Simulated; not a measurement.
**Cr²⁺: atomic calculation**

- system: Cr²⁺ (Z = 24, 22 electrons) in the configuration [Ar] 3d2.5 4p1.5.
- method: scalar-relativistic Kohn-Sham, SCAN, spin-unpolarised, spherical densities, finite nucleus (the in-house radial solver)

## Input file
```
Z 24
configuration [Ar] 3d2.5 4p1.5
relativity scalar-relativistic
functional scan,scan
spin unpolarised
nucleus finite rms 3.6452 fm
c 137.035999084
```

Energies in input and log are in hartree, lengths in bohr (the nuclear radius in fm).

Hardware: 1 CPU thread, shared host.

## The program's output
```
1s      1   2.0000        -218.21459983
2s      1   2.0000         -26.16048878
2p      1   6.0000         -22.14381545
3s      1   2.0000          -4.05286181
3p      1   6.0000          -2.93453428
3d      1   2.5000          -1.21759401
4p      1   1.5000          -0.61374067
Etot -1049.2736364035625
Ekin 1060.0089038560404
Encl -2477.402003344774
Eh 415.94093396111543
Exc -47.82147087594428
err 7.661634687455662e-07
it 15
```

## Orbitals

| orbital | occupation | energy (eV) | ⟨r⟩ (bohr) | outer maximum (bohr) |
| --- | --- | --- | --- | --- |
| 1s | 2 | −5937.9 | 0.06357 | 0.0416 |
| 2s | 2 | −711.863 | 0.2923 | 0.243 |
| 2p | 6 | −602.564 | 0.2596 | 0.198 |
| 3s | 2 | −110.284 | 0.8827 | 0.771 |
| 3p | 6 | −79.853 | 0.9307 | 0.789 |
| 3d | 2.5 | −33.132 | 1.091 | 0.786 |
| 4p | 1.5 | −16.701 | 2.940 | 2.61 |

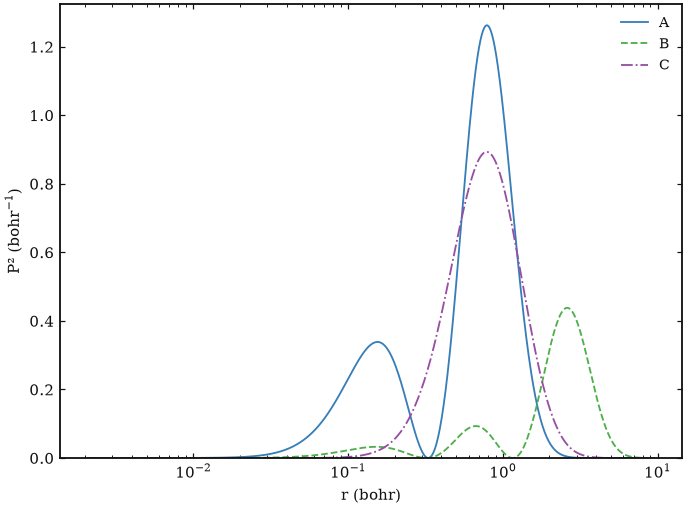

The radial probability densities P² of 3d, 3p and 4p. A is 3p; B is 4p; C is 3d. 3p: outer maximum at 0.789 bohr, ⟨r⟩ = 0.931 bohr, 1 node, eigenvalue −79.9 eV; 3d: outer maximum at 0.786 bohr, ⟨r⟩ = 1.09 bohr, 0 nodes, eigenvalue −33.1 eV; 4p: outer maximum at 2.61 bohr, ⟨r⟩ = 2.94 bohr, 2 nodes, eigenvalue −16.7 eV.

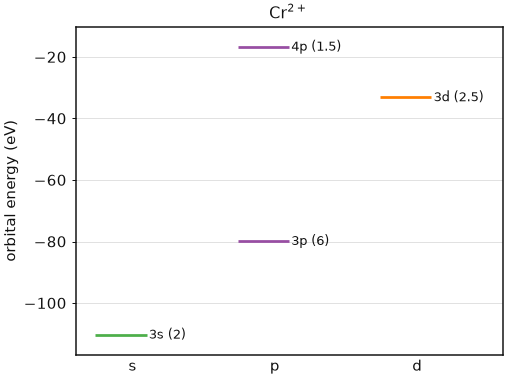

The outer levels are drawn (occupations in brackets). The highest occupied level is 4p at −16.7 eV. From the top down the occupied levels run 4p (−16.7 eV), 3d (−33.1 eV), 3p (−79.9 eV), 3s (−110.3 eV).

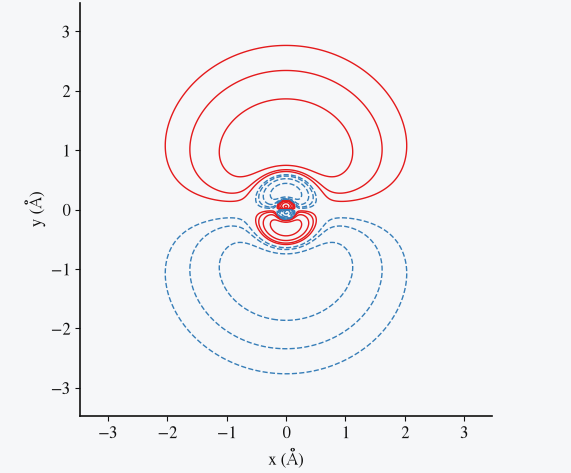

One occupied orbital is shown. In the xy plane through the nucleus, contours of ψ are drawn, solid for positive and dashed for negative values, each about twice the one before. (1 bohr = 0.529 Å.) The radial function comes from the spherical calculation and is multiplied by a real spherical harmonic; the overall sign is chosen so that the largest lobe of P(r) is positive; at the scalar-relativistic level it is the large component. It is 4p(y). It has the nodal plane xz and 2 radial nodes, at r = 0.320 and 1.16 bohr. The outermost maximum of P² lies at 2.61 bohr, ⟨r⟩ = 2.94 bohr, 90 % of the charge lies within 4.29 bohr, and the eigenvalue is −16.7 eV, with 1.5 electrons in the shell.

## Summary

```
                       quantity               value
                        outcome           converged
                   total energy  −1049.2736 hartree
                 kinetic energy   1060.0089 hartree
        electron–nucleus energy  −2477.4020 hartree
                 Hartree energy  415.940934 hartree
    exchange–correlation energy  −47.821471 hartree
radius at density 0.001 e/bohr³           4.21 bohr
                 SCF iterations                  15
```

The run behind this took 0.09 s of wall time on one thread (processor not recorded).
